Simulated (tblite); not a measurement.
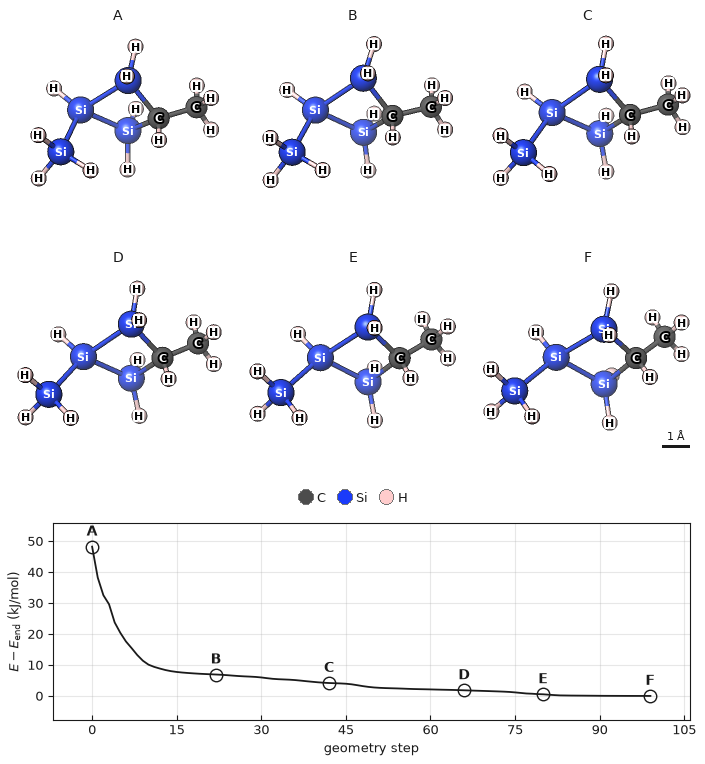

Frames of a relaxation of C2H12Si4, marked on the history of the run. A ball-and-stick model, seen from a free direction.

These are results of tblite 0.8.0, GFN2-xTB geometry optimisation, gas phase, not measurements. 

Question: What happens along the run?

Answer: After 99 geometry steps the energy has fallen by 48.2 kJ/mol. The largest move after the best rigid fit is that of an H atom, 1.08 Å. Largest moves by element: H 1.08 Å, C 0.63 Å, Si 0.62 Å. Among the contacts that change: Si–Si 2.263 → 2.354 Å, Si–Si 2.261 → 2.312 Å, C–Si 1.912 → 1.940 Å, H–Si 1.487 → 1.465 Å. Bond angles that change, for instance: Si–Si–H 118.4° → 107.0°, Si–Si–Si 110.5° → 121.6°, Si–C–Si 92.7° → 103.2°. Among other motions, torsion angles change about Si–Si by about 30°, Si–Si by about 30°, C–Si by about 25°. From step 0 to 22: H atoms move most (0.26 Å), energy −41.3 kJ/mol. From step 22 to 42: an H atom moves most (0.37 Å), energy −2.74 kJ/mol. From step 42 to 66: an H atom moves most (0.33 Å), energy −2.35 kJ/mol. From step 66 to 80: H atoms move most (0.32 Å), energy −1.29 kJ/mol. From step 80 to 99: H atoms move most (0.29 Å), energy −0.53 kJ/mol.

The GFN2-xTB geometry optimisation behind this (18 atoms in its input) took 1.8 s on one thread of Intel Xeon at 2.7 GHz, with a peak memory of 0.18 GiB. The host was shared with other jobs.
